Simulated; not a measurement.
**Run report: CH5ClOSi, molecular dynamics (part 1 of 2)**

The run: molecular dynamics of CH5ClOSi. Method and program: RKS B3LYP/6-31G.

It belongs to a series of runs on one base structure; here: dynamics from the start. Figures and captions count atoms from 1; the log counts them from 0 in places.

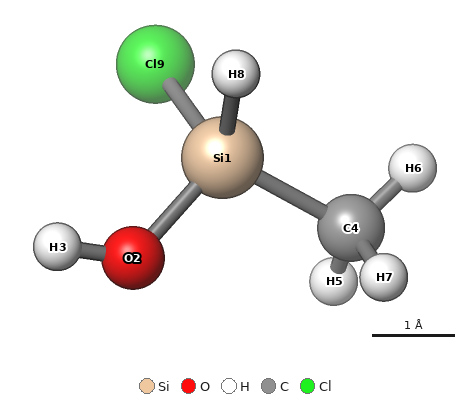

The starting structure (ball-and-stick view, seen at a tilt; atoms are numbered from 1 in the order of the input). Bond lengths as drawn: Cl–Si 2.21 Å, C–H 1.09 Å, C–Si 1.88 Å, H–O 0.97 Å, H–Si 1.50 Å and O–Si 1.71 Å.

Key numbers:

```tsv
quantity	value
outcome	finished
mean temperature over the second half	50 K
trajectory	166 steps, 83 fs
ensemble	nve
temperature in the input	100.0 K
time step	0.5 fs
potential energy (last step)	−23566.0028 eV
mean-field energy (last step)	−23566.0028 eV
largest force (length of the vector) (last step)	0.713 eV/Å
hardware	1 thread of Arm Neoverse V2, 24 GiB of memory available, shared host
wall time	5.9 min
peak memory	0.12 GiB
```

So short a trajectory is not equilibrated.

Input file:
```yaml
crystal:
  periodic: [false, false, false]
  atoms:
    - { symbol: Si, position_ang: [-0.013991, 0.043056, -0.037236] }
    - { symbol: O, position_ang: [0.002597, -0.197343, 1.658454] }
    - { symbol: H, position_ang: [-0.780983, -0.310498, 2.218876] }
    - { symbol: C, position_ang: [1.77858, -0.001289, -0.6096] }
    - { symbol: H, position_ang: [2.223775, -0.96988, -0.366539] }
    - { symbol: H, position_ang: [1.844364, 0.155612, -1.690009] }
    - { symbol: H, position_ang: [2.349568, 0.781093, -0.099449] }
    - { symbol: H, position_ang: [-0.788108, 1.270975, -0.412169] }
    - { symbol: Cl, position_ang: [-1.114401, -1.599826, -1.021628] }
basis:
  gaussian: { orbitals: "6-31G" }
hamiltonian:
  xc: b3lyp
md:
  timestep: 0.5
  n_steps: 166
  ensemble: nve
  temperature: 100.0
  initial_velocities: maxwell_boltzmann
  seed: 186821
```

Command:
```bash
dft run input.yaml --threads 1 --pin off --max-ram 2048MiB --backend cpu --events-out ev --progress --plain --runs-dir out
```

Log:
```
Engine: dft, aarch64-unknown-linux-gnu
Functional definition: B3LYP
  parameter a0 = 0.2
  parameter ax = 0.72
  parameter ac = 0.81
  exchange = (1 - a0 - ax)*slater_x + ax*b88_x + a0*exact_x
  correlation = (1 - ac)*vwn_rpa_c + ac*lyp_c
696 factors; integrals over basis functions are off by at most 1.6e-4 eV
mean field evaluation 1: about -23558.0506 eV, gradient 6.2e1 eV
mean field evaluation 2: about -23543.1256 eV, gradient 1.0e2 eV
mean field evaluation 4: about -23565.9742 eV, gradient 4.1e0 eV
mean field evaluation 8: about -23566.0398 eV, gradient 2.8e-1 eV
mean field evaluation 16: about -23566.0401 eV, gradient 2.0e-5 eV
mean field -23566.04005866 eV, -866.0359985202 hartree, gradient 2.0e-5 eV, S^2 0.000000; 0 other end points of the search recorded, 0 dependent functions left out
the calculation of the forces begins
reference -23566.04028692 eV, -866.0360069085 hartree; 25, 25 occupied and 29, 29 virtual orbitals, 696 factors
md step     0: t =     0.00 fs  T =   100.0 K  F+E_penalty+E_count = -23566.04005866 eV  E_kin = 0.090482 eV  conserved = -23565.94957666 eV  (26 SCF iters)
these checks for a lower state are left out or cut short: starts, cluster_reference, orbital_swaps, neighbouring_geometries, increment
696 factors; integrals over basis functions are off by at most 1.6e-4 eV
mean field -23566.03812443 eV, -866.0359274384 hartree, gradient 2.7e-5 eV, S^2 0.000000; 0 other end points of the search recorded, 0 dependent functions left out
the calculation of the forces begins
reference -23566.03835247 eV, -866.0359358189 hartree; 25, 25 occupied and 29, 29 virtual orbitals, 696 factors
md step     1: t =     0.50 fs  T =    97.9 K  F+E_penalty+E_count = -23566.03812443 eV  E_kin = 0.088582 eV  conserved = -23565.94954229 eV  (23 SCF iters)
[... from here on the SCF iterations and repeated set-up lines of each step are left out, up to the last step ...]
md step     2: t =     1.00 fs  T =    92.2 K  F+E_penalty+E_count = -23566.03284279 eV  E_kin = 0.083392 eV  conserved = -23565.94945086 eV  (23 SCF iters)
md step     3: t =     1.50 fs  T =    84.3 K  F+E_penalty+E_count = -23566.02563589 eV  E_kin = 0.076298 eV  conserved = -23565.94933807 eV  (24 SCF iters)
md step     4: t =     2.00 fs  T =    76.3 K  F+E_penalty+E_count = -23566.01825304 eV  E_kin = 0.069003 eV  conserved = -23565.94924994 eV  (23 SCF iters)
md step     5: t =     2.50 fs  T =    69.5 K  F+E_penalty+E_count = -23566.01206478 eV  E_kin = 0.062846 eV  conserved = -23565.94921829 eV  (24 SCF iters)
md step     6: t =     3.00 fs  T =    64.5 K  F+E_penalty+E_count = -23566.00757773 eV  E_kin = 0.058335 eV  conserved = -23565.94924299 eV  (23 SCF iters)
md step     7: t =     3.50 fs  T =    60.9 K  F+E_penalty+E_count = -23566.00442982 eV  E_kin = 0.055135 eV  conserved = -23565.94929522 eV  (22 SCF iters)
md step     8: t =     4.00 fs  T =    58.0 K  F+E_penalty+E_count = -23566.00182207 eV  E_kin = 0.052484 eV  conserved = -23565.94933825 eV  (22 SCF iters)
md step     9: t =     4.50 fs  T =    55.0 K  F+E_penalty+E_count = -23565.99908505 eV  E_kin = 0.049737 eV  conserved = -23565.94934778 eV  (22 SCF iters)
md step    10: t =     5.00 fs  T =    51.7 K  F+E_penalty+E_count = -23565.99605781 eV  E_kin = 0.046736 eV  conserved = -23565.94932217 eV  (22 SCF iters)
md step    11: t =     5.50 fs  T =    48.5 K  F+E_penalty+E_count = -23565.99312319 eV  E_kin = 0.043845 eV  conserved = -23565.94927831 eV  (22 SCF iters)
md step    12: t =     6.00 fs  T =    46.1 K  F+E_penalty+E_count = -23565.99095285 eV  E_kin = 0.041712 eV  conserved = -23565.94924062 eV  (22 SCF iters)
md step    13: t =     6.50 fs  T =    45.2 K  F+E_penalty+E_count = -23565.99012865 eV  E_kin = 0.040899 eV  conserved = -23565.94922953 eV  (23 SCF iters)
md step    14: t =     7.00 fs  T =    45.9 K  F+E_penalty+E_count = -23565.99081927 eV  E_kin = 0.041565 eV  conserved = -23565.94925449 eV  (23 SCF iters)
md step    15: t =     7.50 fs  T =    47.9 K  F+E_penalty+E_count = -23565.99263669 eV  E_kin = 0.043327 eV  conserved = -23565.94930933 eV  (23 SCF iters)
md step    16: t =     8.00 fs  T =    50.1 K  F+E_penalty+E_count = -23565.99473368 eV  E_kin = 0.045359 eV  conserved = -23565.94937420 eV  (23 SCF iters)
md step    17: t =     8.50 fs  T =    51.6 K  F+E_penalty+E_count = -23565.99611791 eV  E_kin = 0.046696 eV  conserved = -23565.94942188 eV  (23 SCF iters)
md step    18: t =     9.00 fs  T =    51.6 K  F+E_penalty+E_count = -23565.99607524 eV  E_kin = 0.046646 eV  conserved = -23565.94942928 eV  (23 SCF iters)
md step    19: t =     9.50 fs  T =    49.9 K  F+E_penalty+E_count = -23565.99451792 eV  E_kin = 0.045127 eV  conserved = -23565.94939110 eV  (23 SCF iters)
md step    20: t =    10.00 fs  T =    47.2 K  F+E_penalty+E_count = -23565.99205658 eV  E_kin = 0.042731 eV  conserved = -23565.94932597 eV  (23 SCF iters)
md step    21: t =    10.50 fs  T =    44.7 K  F+E_penalty+E_count = -23565.98970697 eV  E_kin = 0.040438 eV  conserved = -23565.94926915 eV  (23 SCF iters)
md step    22: t =    11.00 fs  T =    43.2 K  F+E_penalty+E_count = -23565.98835440 eV  E_kin = 0.039104 eV  conserved = -23565.94925029 eV  (26 SCF iters)
md step    23: t =    11.50 fs  T =    43.1 K  F+E_penalty+E_count = -23565.98829592 eV  E_kin = 0.039020 eV  conserved = -23565.94927606 eV  (22 SCF iters)
md step    24: t =    12.00 fs  T =    44.0 K  F+E_penalty+E_count = -23565.98914240 eV  E_kin = 0.039817 eV  conserved = -23565.94932586 eV  (22 SCF iters)
md step    25: t =    12.50 fs  T =    45.0 K  F+E_penalty+E_count = -23565.99012470 eV  E_kin = 0.040756 eV  conserved = -23565.94936897 eV  (22 SCF iters)
md step    26: t =    13.00 fs  T =    45.5 K  F+E_penalty+E_count = -23565.99056127 eV  E_kin = 0.041176 eV  conserved = -23565.94938481 eV  (22 SCF iters)
md step    27: t =    13.50 fs  T =    45.1 K  F+E_penalty+E_count = -23565.99018161 eV  E_kin = 0.040810 eV  conserved = -23565.94937209 eV  (22 SCF iters)
md step    28: t =    14.00 fs  T =    44.0 K  F+E_penalty+E_count = -23565.98915620 eV  E_kin = 0.039811 eV  conserved = -23565.94934480 eV  (22 SCF iters)
md step    29: t =    14.50 fs  T =    42.6 K  F+E_penalty+E_count = -23565.98788877 eV  E_kin = 0.038568 eV  conserved = -23565.94932093 eV  (22 SCF iters)
md step    30: t =    15.00 fs  T =    41.4 K  F+E_penalty+E_count = -23565.98673598 eV  E_kin = 0.037422 eV  conserved = -23565.94931356 eV  (22 SCF iters)
md step    31: t =    15.50 fs  T =    40.3 K  F+E_penalty+E_count = -23565.98580092 eV  E_kin = 0.036475 eV  conserved = -23565.94932587 eV  (22 SCF iters)
md step    32: t =    16.00 fs  T =    39.3 K  F+E_penalty+E_count = -23565.98487934 eV  E_kin = 0.035528 eV  conserved = -23565.94935096 eV  (22 SCF iters)
md step    33: t =    16.50 fs  T =    37.8 K  F+E_penalty+E_count = -23565.98356962 eV  E_kin = 0.034196 eV  conserved = -23565.94937399 eV  (22 SCF iters)
md step    34: t =    17.00 fs  T =    35.5 K  F+E_penalty+E_count = -23565.98151165 eV  E_kin = 0.032135 eV  conserved = -23565.94937660 eV  (22 SCF iters)
md step    35: t =    17.50 fs  T =    32.4 K  F+E_penalty+E_count = -23565.97867518 eV  E_kin = 0.029330 eV  conserved = -23565.94934516 eV  (22 SCF iters)
md step    36: t =    18.00 fs  T =    29.1 K  F+E_penalty+E_count = -23565.97556718 eV  E_kin = 0.026287 eV  conserved = -23565.94928015 eV  (22 SCF iters)
md step    37: t =    18.50 fs  T =    26.5 K  F+E_penalty+E_count = -23565.97321013 eV  E_kin = 0.024008 eV  conserved = -23565.94920254 eV  (22 SCF iters)
md step    38: t =    19.00 fs  T =    26.1 K  F+E_penalty+E_count = -23565.97280796 eV  E_kin = 0.023660 eV  conserved = -23565.94914823 eV  (22 SCF iters)
md step    39: t =    19.50 fs  T =    28.8 K  F+E_penalty+E_count = -23565.97519324 eV  E_kin = 0.026044 eV  conserved = -23565.94914944 eV  (21 SCF iters)
md step    40: t =    20.00 fs  T =    34.4 K  F+E_penalty+E_count = -23565.98033769 eV  E_kin = 0.031124 eV  conserved = -23565.94921402 eV  (22 SCF iters)
md step    41: t =    20.50 fs  T =    41.9 K  F+E_penalty+E_count = -23565.98723684 eV  E_kin = 0.037919 eV  conserved = -23565.94931809 eV  (23 SCF iters)
md step    42: t =    21.00 fs  T =    49.6 K  F+E_penalty+E_count = -23565.99427531 eV  E_kin = 0.044856 eV  conserved = -23565.94941929 eV  (23 SCF iters)
md step    43: t =    21.50 fs  T =    55.7 K  F+E_penalty+E_count = -23565.99987626 eV  E_kin = 0.050396 eV  conserved = -23565.94948010 eV  (23 SCF iters)
md step    44: t =    22.00 fs  T =    59.2 K  F+E_penalty+E_count = -23566.00308267 eV  E_kin = 0.053597 eV  conserved = -23565.94948525 eV  (23 SCF iters)
md step    45: t =    22.50 fs  T =    60.1 K  F+E_penalty+E_count = -23566.00380292 eV  E_kin = 0.054358 eV  conserved = -23565.94944443 eV  (23 SCF iters)
md step    46: t =    23.00 fs  T =    58.9 K  F+E_penalty+E_count = -23566.00267022 eV  E_kin = 0.053287 eV  conserved = -23565.94938314 eV  (26 SCF iters)
md step    47: t =    23.50 fs  T =    56.7 K  F+E_penalty+E_count = -23566.00064839 eV  E_kin = 0.051319 eV  conserved = -23565.94932975 eV  (23 SCF iters)
md step    48: t =    24.00 fs  T =    54.5 K  F+E_penalty+E_count = -23565.99858514 eV  E_kin = 0.049281 eV  conserved = -23565.94930453 eV  (22 SCF iters)
md step    49: t =    24.50 fs  T =    52.6 K  F+E_penalty+E_count = -23565.99688989 eV  E_kin = 0.047577 eV  conserved = -23565.94931273 eV  (23 SCF iters)
md step    50: t =    25.00 fs  T =    50.9 K  F+E_penalty+E_count = -23565.99544457 eV  E_kin = 0.046100 eV  conserved = -23565.94934487 eV  (22 SCF iters)
md step    51: t =    25.50 fs  T =    49.1 K  F+E_penalty+E_count = -23565.99376177 eV  E_kin = 0.044383 eV  conserved = -23565.94937886 eV  (23 SCF iters)
md step    52: t =    26.00 fs  T =    46.4 K  F+E_penalty+E_count = -23565.99132837 eV  E_kin = 0.041939 eV  conserved = -23565.94938983 eV  (23 SCF iters)
md step    53: t =    26.50 fs  T =    42.7 K  F+E_penalty+E_count = -23565.98798779 eV  E_kin = 0.038625 eV  conserved = -23565.94936278 eV  (23 SCF iters)
md step    54: t =    27.00 fs  T =    38.5 K  F+E_penalty+E_count = -23565.98417335 eV  E_kin = 0.034872 eV  conserved = -23565.94930128 eV  (23 SCF iters)
md step    55: t =    27.50 fs  T =    34.9 K  F+E_penalty+E_count = -23565.98084464 eV  E_kin = 0.031614 eV  conserved = -23565.94923017 eV  (22 SCF iters)
md step    56: t =    28.00 fs  T =    33.1 K  F+E_penalty+E_count = -23565.97910154 eV  E_kin = 0.029917 eV  conserved = -23565.94918427 eV  (22 SCF iters)
md step    57: t =    28.50 fs  T =    33.7 K  F+E_penalty+E_count = -23565.97964862 eV  E_kin = 0.030460 eV  conserved = -23565.94918897 eV  (23 SCF iters)
md step    58: t =    29.00 fs  T =    36.7 K  F+E_penalty+E_count = -23565.98240820 eV  E_kin = 0.033164 eV  conserved = -23565.94924423 eV  (23 SCF iters)
md step    59: t =    29.50 fs  T =    41.1 K  F+E_penalty+E_count = -23565.98651931 eV  E_kin = 0.037195 eV  conserved = -23565.94932465 eV  (23 SCF iters)
md step    60: t =    30.00 fs  T =    45.7 K  F+E_penalty+E_count = -23565.99072267 eV  E_kin = 0.041327 eV  conserved = -23565.94939520 eV  (23 SCF iters)
md step    61: t =    30.50 fs  T =    49.1 K  F+E_penalty+E_count = -23565.99389859 eV  E_kin = 0.044469 eV  conserved = -23565.94942963 eV  (23 SCF iters)
md step    62: t =    31.00 fs  T =    50.9 K  F+E_penalty+E_count = -23565.99547545 eV  E_kin = 0.046053 eV  conserved = -23565.94942209 eV  (23 SCF iters)
md step    63: t =    31.50 fs  T =    51.0 K  F+E_penalty+E_count = -23565.99554488 eV  E_kin = 0.046163 eV  conserved = -23565.94938221 eV  (22 SCF iters)
md step    64: t =    32.00 fs  T =    50.2 K  F+E_penalty+E_count = -23565.99471327 eV  E_kin = 0.045384 eV  conserved = -23565.94932926 eV  (22 SCF iters)
md step    65: t =    32.50 fs  T =    49.2 K  F+E_penalty+E_count = -23565.99380253 eV  E_kin = 0.044519 eV  conserved = -23565.94928308 eV  (22 SCF iters)
md step    66: t =    33.00 fs  T =    48.9 K  F+E_penalty+E_count = -23565.99353621 eV  E_kin = 0.044278 eV  conserved = -23565.94925815 eV  (23 SCF iters)
md step    67: t =    33.50 fs  T =    49.8 K  F+E_penalty+E_count = -23565.99430563 eV  E_kin = 0.045045 eV  conserved = -23565.94926076 eV  (24 SCF iters)
md step    68: t =    34.00 fs  T =    51.7 K  F+E_penalty+E_count = -23565.99607062 eV  E_kin = 0.046783 eV  conserved = -23565.94928768 eV  (23 SCF iters)
md step    69: t =    34.50 fs  T =    54.3 K  F+E_penalty+E_count = -23565.99841730 eV  E_kin = 0.049092 eV  conserved = -23565.94932556 eV  (26 SCF iters)
md step    70: t =    35.00 fs  T =    56.8 K  F+E_penalty+E_count = -23566.00076363 eV  E_kin = 0.051407 eV  conserved = -23565.94935686 eV  (23 SCF iters)
md step    71: t =    35.50 fs  T =    58.9 K  F+E_penalty+E_count = -23566.00263415 eV  E_kin = 0.053267 eV  conserved = -23565.94936728 eV  (23 SCF iters)
md step    72: t =    36.00 fs  T =    60.3 K  F+E_penalty+E_count = -23566.00387590 eV  E_kin = 0.054521 eV  conserved = -23565.94935514 eV  (23 SCF iters)
md step    73: t =    36.50 fs  T =    61.2 K  F+E_penalty+E_count = -23566.00467636 eV  E_kin = 0.055342 eV  conserved = -23565.94933463 eV  (23 SCF iters)
md step    74: t =    37.00 fs  T =    61.9 K  F+E_penalty+E_count = -23566.00534360 eV  E_kin = 0.056016 eV  conserved = -23565.94932769 eV  (23 SCF iters)
md step    75: t =    37.50 fs  T =    62.6 K  F+E_penalty+E_count = -23566.00597706 eV  E_kin = 0.056629 eV  conserved = -23565.94934773 eV  (23 SCF iters)
md step    76: t =    38.00 fs  T =    62.9 K  F+E_penalty+E_count = -23566.00626963 eV  E_kin = 0.056882 eV  conserved = -23565.94938797 eV  (22 SCF iters)
md step    77: t =    38.50 fs  T =    62.1 K  F+E_penalty+E_count = -23566.00561262 eV  E_kin = 0.056188 eV  conserved = -23565.94942446 eV  (23 SCF iters)
md step    78: t =    39.00 fs  T =    59.7 K  F+E_penalty+E_count = -23566.00345822 eV  E_kin = 0.054027 eV  conserved = -23565.94943154 eV  (23 SCF iters)
md step    79: t =    39.50 fs  T =    55.6 K  F+E_penalty+E_count = -23565.99970916 eV  E_kin = 0.050311 eV  conserved = -23565.94939786 eV  (23 SCF iters)
md step    80: t =    40.00 fs  T =    50.4 K  F+E_penalty+E_count = -23565.99489624 eV  E_kin = 0.045564 eV  conserved = -23565.94933196 eV  (24 SCF iters)
md step    81: t =    40.50 fs  T =    45.1 K  F+E_penalty+E_count = -23565.99005209 eV  E_kin = 0.040796 eV  conserved = -23565.94925647 eV  (22 SCF iters)
md step    82: t =    41.00 fs  T =    41.1 K  F+E_penalty+E_count = -23565.98635987 eV  E_kin = 0.037162 eV  conserved = -23565.94919787 eV  (22 SCF iters)
md step    83: t =    41.50 fs  T =    39.3 K  F+E_penalty+E_count = -23565.98474032 eV  E_kin = 0.035564 eV  conserved = -23565.94917603 eV  (23 SCF iters)
md step    84: t =    42.00 fs  T =    40.2 K  F+E_penalty+E_count = -23565.98553899 eV  E_kin = 0.036341 eV  conserved = -23565.94919786 eV  (24 SCF iters)
md step    85: t =    42.50 fs  T =    43.3 K  F+E_penalty+E_count = -23565.98841727 eV  E_kin = 0.039162 eV  conserved = -23565.94925523 eV  (23 SCF iters)
md step    86: t =    43.00 fs  T =    47.7 K  F+E_penalty+E_count = -23565.99248024 eV  E_kin = 0.043153 eV  conserved = -23565.94932757 eV  (23 SCF iters)
md step    87: t =    43.50 fs  T =    52.2 K  F+E_penalty+E_count = -23565.99660261 eV  E_kin = 0.047215 eV  conserved = -23565.94938810 eV  (23 SCF iters)
md step    88: t =    44.00 fs  T =    55.7 K  F+E_penalty+E_count = -23565.99984734 eV  E_kin = 0.050433 eV  conserved = -23565.94941391 eV  (23 SCF iters)
md step    89: t =    44.50 fs  T =    57.9 K  F+E_penalty+E_count = -23566.00181657 eV  E_kin = 0.052419 eV  conserved = -23565.94939737 eV  (22 SCF iters)
md step    90: t =    45.00 fs  T =    59.0 K  F+E_penalty+E_count = -23566.00276324 eV  E_kin = 0.053411 eV  conserved = -23565.94935215 eV  (23 SCF iters)
md step    91: t =    45.50 fs  T =    59.7 K  F+E_penalty+E_count = -23566.00337201 eV  E_kin = 0.054063 eV  conserved = -23565.94930916 eV  (24 SCF iters)
md step    92: t =    46.00 fs  T =    60.8 K  F+E_penalty+E_count = -23566.00428601 eV  E_kin = 0.054987 eV  conserved = -23565.94929929 eV  (25 SCF iters)
md step    93: t =    46.50 fs  T =    62.2 K  F+E_penalty+E_count = -23566.00564051 eV  E_kin = 0.056307 eV  conserved = -23565.94933313 eV  (23 SCF iters)
md step    94: t =    47.00 fs  T =    63.6 K  F+E_penalty+E_count = -23566.00690484 eV  E_kin = 0.057512 eV  conserved = -23565.94939306 eV  (23 SCF iters)
md step    95: t =    47.50 fs  T =    63.8 K  F+E_penalty+E_count = -23566.00715353 eV  E_kin = 0.057710 eV  conserved = -23565.94944360 eV  (22 SCF iters)
md step    96: t =    48.00 fs  T =    62.1 K  F+E_penalty+E_count = -23566.00560584 eV  E_kin = 0.056152 eV  conserved = -23565.94945355 eV  (23 SCF iters)
md step    97: t =    48.50 fs  T =    58.2 K  F+E_penalty+E_count = -23566.00210616 eV  E_kin = 0.052693 eV  conserved = -23565.94941323 eV  (23 SCF iters)
md step    98: t =    49.00 fs  T =    53.0 K  F+E_penalty+E_count = -23565.99728270 eV  E_kin = 0.047947 eV  conserved = -23565.94933604 eV  (23 SCF iters)
md step    99: t =    49.50 fs  T =    47.6 K  F+E_penalty+E_count = -23565.99233770 eV  E_kin = 0.043086 eV  conserved = -23565.94925153 eV  (23 SCF iters)
md step   100: t =    50.00 fs  T =    43.5 K  F+E_penalty+E_count = -23565.98859409 eV  E_kin = 0.039403 eV  conserved = -23565.94919060 eV  (22 SCF iters)
md step   101: t =    50.50 fs  T =    41.8 K  F+E_penalty+E_count = -23565.98700774 eV  E_kin = 0.037832 eV  conserved = -23565.94917529 eV  (22 SCF iters)
md step   102: t =    51.00 fs  T =    42.7 K  F+E_penalty+E_count = -23565.98781878 eV  E_kin = 0.038607 eV  conserved = -23565.94921201 eV  (22 SCF iters)
md step   103: t =    51.50 fs  T =    45.5 K  F+E_penalty+E_count = -23565.99045146 eV  E_kin = 0.041162 eV  conserved = -23565.94928921 eV  (23 SCF iters)
md step   104: t =    52.00 fs  T =    49.0 K  F+E_penalty+E_count = -23565.99369704 eV  E_kin = 0.044316 eV  conserved = -23565.94938083 eV  (23 SCF iters)
md step   105: t =    52.50 fs  T =    51.6 K  F+E_penalty+E_count = -23565.99613300 eV  E_kin = 0.046679 eV  conserved = -23565.94945359 eV  (23 SCF iters)
md step   106: t =    53.00 fs  T =    52.1 K  F+E_penalty+E_count = -23565.99664951 eV  E_kin = 0.047171 eV  conserved = -23565.94947806 eV  (23 SCF iters)
md step   107: t =    53.50 fs  T =    50.2 K  F+E_penalty+E_count = -23565.99488663 eV  E_kin = 0.045440 eV  conserved = -23565.94944617 eV  (23 SCF iters)
md step   108: t =    54.00 fs  T =    46.4 K  F+E_penalty+E_count = -23565.99135811 eV  E_kin = 0.041983 eV  conserved = -23565.94937550 eV  (23 SCF iters)
md step   109: t =    54.50 fs  T =    41.9 K  F+E_penalty+E_count = -23565.98717369 eV  E_kin = 0.037871 eV  conserved = -23565.94930221 eV  (23 SCF iters)
md step   110: t =    55.00 fs  T =    37.8 K  F+E_penalty+E_count = -23565.98348202 eV  E_kin = 0.034222 eV  conserved = -23565.94926020 eV  (22 SCF iters)
md step   111: t =    55.50 fs  T =    35.0 K  F+E_penalty+E_count = -23565.98095177 eV  E_kin = 0.031691 eV  conserved = -23565.94926101 eV  (22 SCF iters)
md step   112: t =    56.00 fs  T =    33.5 K  F+E_penalty+E_count = -23565.97959143 eV  E_kin = 0.030302 eV  conserved = -23565.94928980 eV  (23 SCF iters)
md step   113: t =    56.50 fs  T =    32.8 K  F+E_penalty+E_count = -23565.97896783 eV  E_kin = 0.029648 eV  conserved = -23565.94931963 eV  (22 SCF iters)
md step   114: t =    57.00 fs  T =    32.4 K  F+E_penalty+E_count = -23565.97861521 eV  E_kin = 0.029285 eV  conserved = -23565.94933039 eV  (22 SCF iters)
md step   115: t =    57.50 fs  T =    32.1 K  F+E_penalty+E_count = -23565.97834963 eV  E_kin = 0.029031 eV  conserved = -23565.94931893 eV  (25 SCF iters)
md step   116: t =    58.00 fs  T =    32.1 K  F+E_penalty+E_count = -23565.97832923 eV  E_kin = 0.029033 eV  conserved = -23565.94929645 eV  (22 SCF iters)
```
